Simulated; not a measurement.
# FNa (SMILES [F][Na]), step by step

Wanted: the energy (singlet FNa, wB97X/cc-pVTZ), then a single-point energy (doublet F, U-wB97X/cc-pVTZ), then a single-point energy (doublet F, U-wB97X/cc-pVTZ) of FNa and its partners. 

The calculation is run with an electronic-structure code.

**1. Starting point**

The species is FNa (2 atoms), typed as a singlet with charge 0. As SMILES, `[F][Na]`. The shape is that of a PBE0-D4/def2-TZVP optimisation.

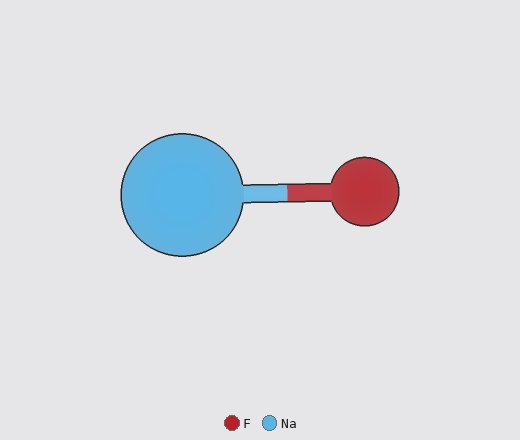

The structure, seen from a chosen angle (fluorine red, sodium blue).

**2. The energy at wB97X/cc-pVTZ (run 1)**

job.yaml reads:

```yaml
crystal:
  periodic: [false, false, false]
  atoms:
    - {symbol: F, position_ang: [-0.804100, 0.240100, -0.422400]}
    - {symbol: Na, position_ang: [0.833600, -0.300300, 0.426500]}
basis:
  gaussian:
    orbitals: cc-pVTZ
hamiltonian:
  xc: {name: wB97X}
```

Launch:

```sh
$ dft run job.yaml --threads 1 --pin off --max-ram 2610MiB --events-out events.jsonl --progress --plain --runs-dir runs
```

What it wrote:

```text
Warning: RAYON_NUM_THREADS=1 ignored (pool sized by the plan → 1); use --threads N
Functional definition: wB97X
  name "wB97X"
  parameter omega = 0.3/bohr
  parameter cx = 0.157706
  parameter cx1 = 0.726479
  parameter cx2 = 1.04760
  parameter cx3 = -5.70635
  parameter cx4 = 13.2794
  parameter css1 = -4.33879
  parameter css2 = 18.2308
  parameter css3 = -31.7430
  parameter css4 = 17.2901
  parameter cos1 = 2.37031
  parameter cos2 = -11.3995
  parameter cos3 = 6.58405
  parameter cos4 = -3.78132
  exchange = spin_sum(e_x_unif_sr(omega)*poly(b97_u_x, 1 - cx, cx1, cx2, cx3, cx4)) + cx*exact_x_sr(omega)
      + exact_x_lr(omega)
  correlation = spin_sum(e_c_pw_same_spin*poly(b97_u_same, 1, css1, css2, css3, css4))
      + integral(e_c_pw_opposite_spin*poly(b97_u_opposite, 1, cos1, cos2, cos3, cos4))
410 factors; their error is unknown
123 factors; integrals over basis functions are off by at most 1.5e-4 eV
mean field evaluation 1: about -7130.6734 eV, gradient 4.9e1 eV
mean field evaluation 2: about -7126.5325 eV, gradient 7.7e1 eV
mean field evaluation 4: about -7134.5066 eV, gradient 1.1e0 eV
mean field evaluation 8: about -7134.5191 eV, gradient 5.3e-3 eV
mean field evaluation 16: about -7134.5191 eV, gradient 6.6e-6 eV
mean field -7134.51906850 eV, -262.1887398165 hartree, gradient 6.6e-6 eV, S^2 0.000000; 0 other end points of the search recorded, 0 dependent functions left out
reference -7134.51901983 eV, -262.1887380281 hartree; 10, 10 occupied and 54, 54 virtual orbitals, 410 factors
Total energy: -7134.51901983 eV, -262.1887380281 hartree
```

Wall time 0.78 s (1 thread of AMD EPYC 9R45 (Zen 5), shared host).

**3. The F atom: the energy at U-wB97X/cc-pVTZ (run 4)**

job.yaml reads:

```yaml
crystal:
  periodic: [false, false, false]
  atoms:
    - {symbol: F, position_ang: [-0.804100, 0.240100, -0.422400]}
basis:
  gaussian:
    orbitals: cc-pVTZ
hamiltonian:
  xc: {name: wB97X}
magnetization:
  spin_polarized: true
  initial_magnetization: 1
```

Run the same way, it converges to -99.73977 Eh (log not shown).

**4. F among ghost functions: a single-point energy at U-wB97X/cc-pVTZ (with ghost functions) (run 5)**

molecule.yaml reads:

```yaml
crystal:
  periodic: [false, false, false]
  atoms:
    - {symbol: F, position_ang: [-0.804100, 0.240100, -0.422400]}
basis:
  gaussian:
    orbitals: cc-pVTZ
    ghost_atoms: [{symbol: Na, position_ang: [0.833600, -0.300300, 0.426500]}]
magnetization: {spin_polarized: true, initial_magnetization: 1}
hamiltonian: {xc: {name: wB97X}}
```

Run the same way, it converges to -99.74183 Eh (log not shown).

**5. What came out**

| quantity | value |
| --- | --- |
| run 1, wB97X/cc-pVTZ: total energy | -262.18874 Eh |
| F atom: total energy | -99.73977 Eh |
| F atom: ⟨S²⟩ | 0.752 |
| F among ghost functions: total energy | -99.74183 Eh |
| F among ghost functions: ⟨S²⟩ | 0.752 |
